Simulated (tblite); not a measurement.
C₆H₁₁NSSi: frequency calculation

- system: C₆H₁₁NSSi
- method: GFN2-xTB harmonic vibrations, gas phase (tblite 0.8.0)

It belongs to a series of runs on one base structure; here: H on C replaced by propynyl.

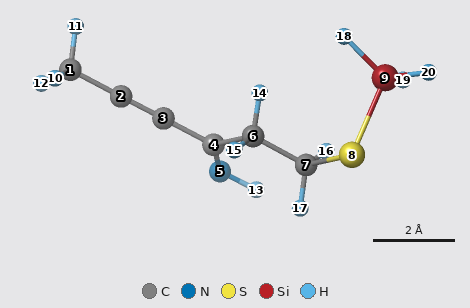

*The structure (ball-and-stick view, seen at a tilt; atoms are numbered from 1 in the order of the input).*

### The input
```
{"job": {"kind": "ir", "xc": "GFN2-xTB", "basis": "xTB"}, "charge": 0, "multiplicity": 1}
C      4.137098    -0.150591     1.479683
C      2.958805    -0.407111     0.688495
C      1.973670    -0.629720     0.034635
C      0.811949    -0.886460    -0.744664
N      0.813991    -1.888312    -1.511764
C     -0.300266     0.124795    -0.519649
C     -1.531728    -0.134827    -1.368361
S     -2.831263     1.125773    -1.096493
Si    -3.758708     0.409185     0.694899
H      4.429007     0.895535     1.390291
H      3.930635    -0.370591     2.526940
H      4.958321    -0.780955     1.140755
H     -0.035463    -2.028085    -2.051944
H     -0.562063     0.107640     0.542980
H      0.092585     1.121795    -0.739351
H     -1.967718    -1.112281    -1.156251
H     -1.292305    -0.066959    -2.430492
H     -2.842083     0.562836     1.821673
H     -4.048808    -1.004386     0.480090
H     -4.940804     1.239375     0.815492
```

The first line tells a small driver script what to run in tblite; the rest is the geometry in Å.

Command:
```bash
OMP_NUM_THREADS=1 python <driver script> task.json out
```

### Output
```
mode    cm-1     km/mol
  1     -29.1      0.03
  2      18.7      1.56
  3      48.9      1.49
  4      58.3      1.04
  5      62.5      2.47
  6     104.7      0.95
  7     159.6      3.61
  8     185.9      7.47
  9     193.3      1.11
 10     263.7      0.36
 11     288.4      1.19
 12     310.5      0.02
 13     388.7      1.65
 14     512.1     51.72
 15     525.1      1.09
 16     527.0      3.82
 17     538.9     59.93
 18     563.5     44.80
 19     716.4     25.81
 20     739.7    153.69
 21     766.4     13.95
 22     773.0    415.54
 23     793.0    217.59
 24     799.0     35.18
 25     835.9     53.15
 26     957.3     36.68
 27     982.0     16.07
 28    1013.4     11.87
 29    1023.2     11.61
 30    1081.2      8.61
 31    1104.0      1.69
 32    1157.9     55.99
 33    1219.2     11.97
 34    1243.5      0.70
 35    1282.1      7.14
 36    1334.7    154.74
 37    1385.2      7.04
 38    1444.2      7.08
 39    1446.7      7.47
 40    1448.6      4.20
 41    1455.2      0.87
 42    1695.2    178.85
 43    2280.4    288.02
 44    2302.9    159.91
 45    2366.9    181.98
 46    2389.2    215.50
 47    2948.1     13.33
 48    2963.7     10.10
 49    2972.7     17.89
 50    2987.2      9.01
 51    3004.1     16.09
 52    3007.6     17.21
 53    3014.7     20.23
 54    3358.9     15.81
```

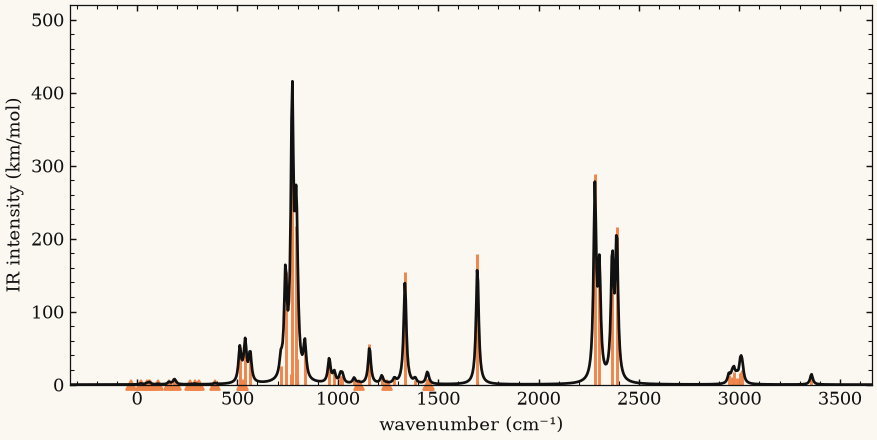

*Harmonic infrared spectrum, unscaled: sticks (degenerate modes added up, dark ones marked on the axis) with a Lorentzian envelope of 16 cm⁻¹ full width, scaled to the tallest stick; imaginary modes are drawn at negative wavenumbers.*

54 modes from 29i to 3359 cm⁻¹, 1 imaginary beyond 8i (29i cm⁻¹): not a clean minimum; so soft a mode can be a shallow saddle, an incomplete relaxation or noise of the force constants. The strongest line is at 773 cm⁻¹ (416 km/mol).

### Summary

```tsv
quantity	value
outcome	converged
total energy	−715.4837 eV
zero-point energy	92.9840 kcal/mol
hardware	1 CPU thread, shared host
wall time	0.99 s
peak memory	0.18 GiB
```

Hardware: one thread of Intel Xeon Platinum 8488C. The machine was shared with other jobs.
